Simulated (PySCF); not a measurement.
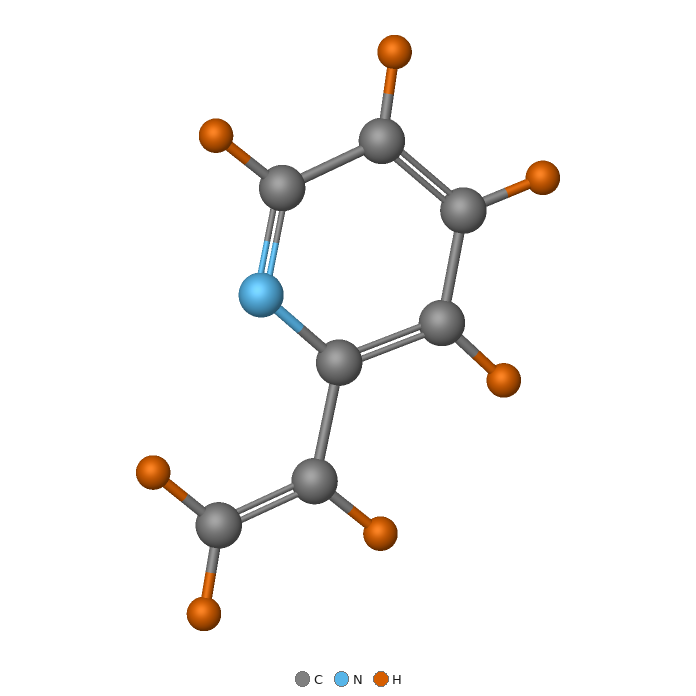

The geometry was computed by an optimisation with PBE0-D3(BJ)/def2-SVP. No frequency run is at hand to confirm it as a minimum. Program: PySCF 2.14.0.

Tabulate HOMO energy (eV), dipole (D), HOMO–LUMO gap (eV) at these levels: B3LYP/pcSseg-1; B97-2/pcSseg-1; B97-D/pcSseg-1; BLYP/pcSseg-1; OPBE/pcSseg-1; PBE0/pcSseg-1.

| level | HOMO energy (eV) | dipole (D) | HOMO–LUMO gap (eV) |
| --- | --- | --- | --- |
| B3LYP/pcSseg-1 | −6.63 | 1.84 | 5.11 |
| B97-2/pcSseg-1 | −6.61 | 1.82 | 5.22 |
| B97-D/pcSseg-1 | −5.83 | 1.80 | 3.70 |
| BLYP/pcSseg-1 | −5.72 | 1.80 | 3.67 |
| OPBE/pcSseg-1 | −5.84 | 1.76 | 3.69 |
| PBE0/pcSseg-1 | −6.85 | 1.84 | 5.49 |

Run times: 6 timed runs behind this (inputs of 15 atoms) took 14 to 23 s of wall time each (median 19 s), on one thread (processor not recorded).
